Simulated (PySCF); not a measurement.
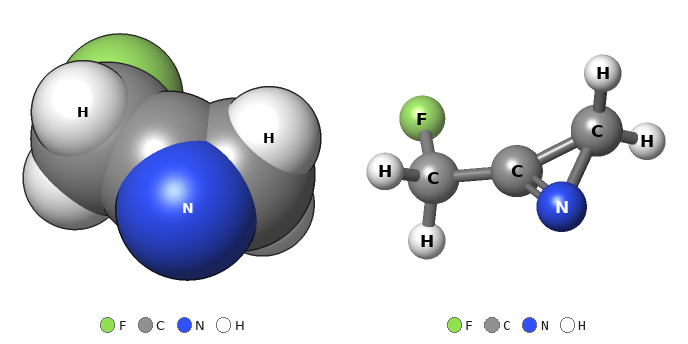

Both panels show the same species.

Question: Give the formula.

Answer: C₃H₄FN, 9 atoms: 3 carbon, 4 hydrogen, 1 fluorine and 1 nitrogen.

Question: How many bonds of each kind are drawn?

Answer: 4 C–H, 2 C–C, 2 C–N, 1 C–F.

Question: Name functional groups in it.

Answer: Among them: imine, C–F bond.

More results for the same structure follow; atom numbers are the same in all pictures, views and colours differ. Computed geometry: PBE0-D3(BJ)/def2-SVP optimisation. No frequency run is at hand to confirm it as a minimum.

**Geometry**

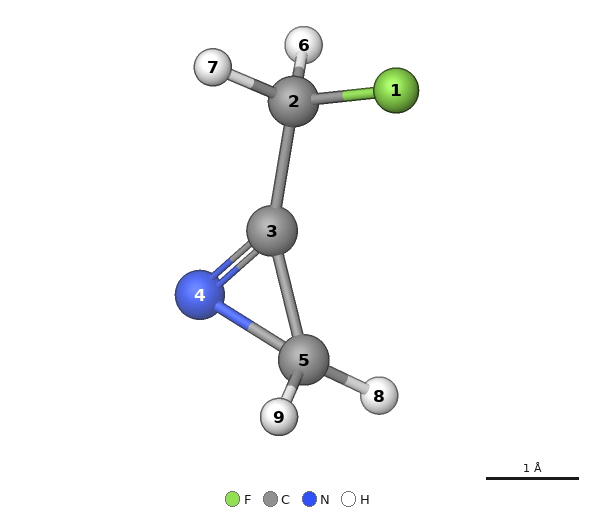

The atoms are numbered. No frequency run is at hand to confirm it as a minimum.

Question: How are the neighbours of atom 2 arranged?

Answer: C2 has 4 neighbours (F1 at 1.36, C3 at 1.48, H6 at 1.10, H7 at 1.10 Å); the arrangement is tetrahedral.

Question: Which bond is the longest?

Answer: N4–C5, 1.515 Å.

Question: What is the dihedral angle C2–C3–C5–N4?

Answer: 180° in size, that is anti.

**Ring current**

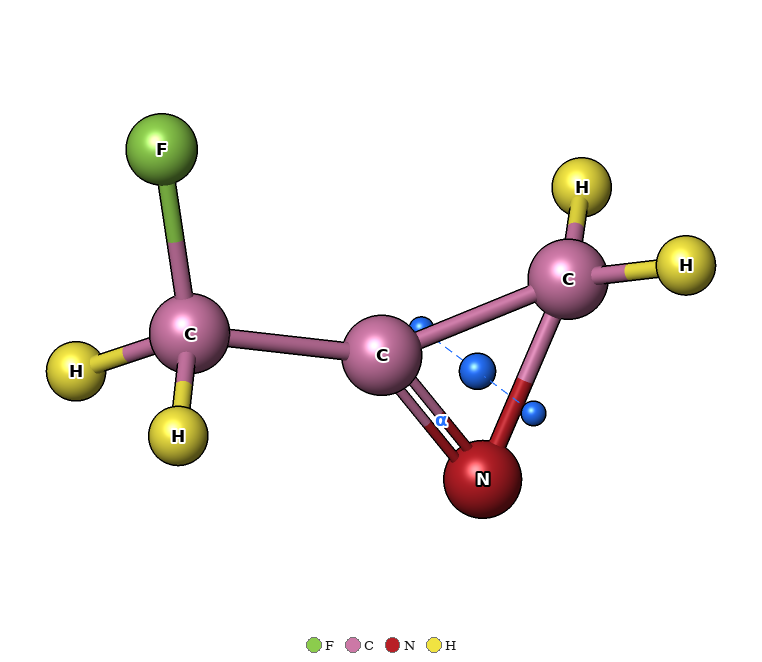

The small points mark where nucleus-independent chemical shifts (NICS) were computed: at the centre of each lettered ring and 1 Å above and below it. No frequency run is at hand to confirm it as a minimum. Properties computed with GIAO PBE0/pcSseg-1 NMR shielding, non-relativistic, IEF-PCM chloroform (PySCF 2.14.0).

Give NICS(0), NICS(1) and the out-of-plane component NICS(1)zz for each ring (means of the two sides).

| ring | members | NICS(0) | NICS(1) | NICS(1)zz |
| --- | --- | --- | --- | --- |
| α | C2N | −31.3 | −8.5 | −18.5 |

Values in ppm.

**NMR shielding**

The questions are on isotropic NMR shieldings of the H atoms. No frequency run is at hand to confirm it as a minimum. Properties computed with GIAO PBE0/pcSseg-1 NMR shielding, non-relativistic, IEF-PCM chloroform (PySCF 2.14.0).

List the isotropic NMR shieldings of the H atoms.

| atom | σ (ppm) |
| --- | --- |
| H6 | 25.25 |
| H7 | 25.26 |
| H8 | 29.56 |
| H9 | 29.56 |

**Dipole moment**

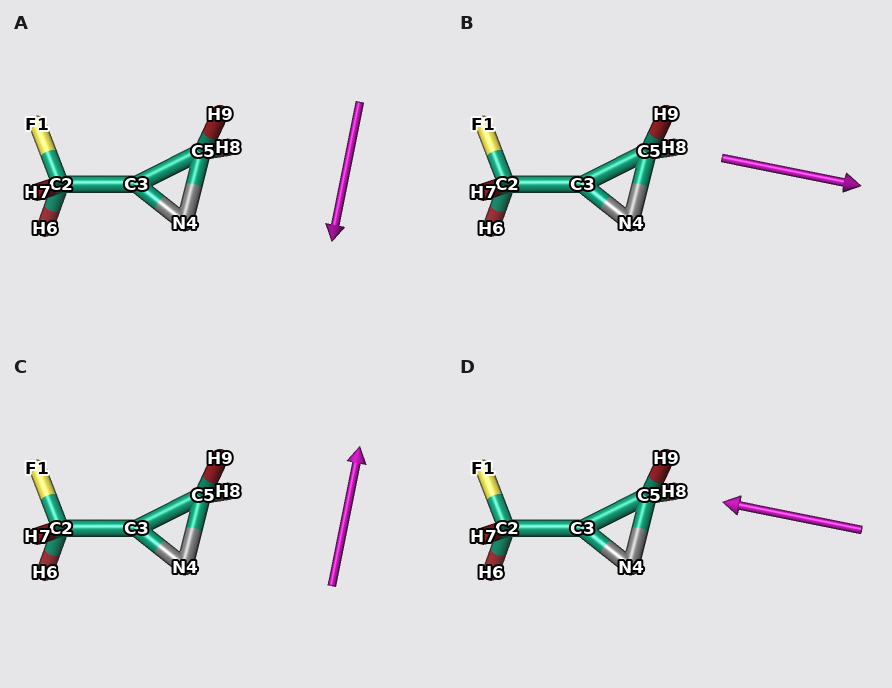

The same molecule four times, each with an arrow. No frequency run is at hand to confirm it as a minimum. Properties computed with BHandHLYP/aug-pcX-1 (pcseg-1 on H), gas phase (PySCF 2.14.0).

Question: Which arrow points along the dipole moment, from the negative to the positive end?

Answer: D. The dipole moment is 1.04 D; it points from the side of H8, H9 to the side of F1 (the outermost atoms at the two ends).

Timing: 3 timed runs behind this (inputs of 9 atoms) took 5 to 9.1 s of wall time each, on one thread (processor not recorded). Of these: PBE0/pcSseg-1 NMR shielding, 5 s; PBE0-D3(BJ)/def2-SVP geometry optimisation, 9.1 s. This isn't a like-for-like benchmark.
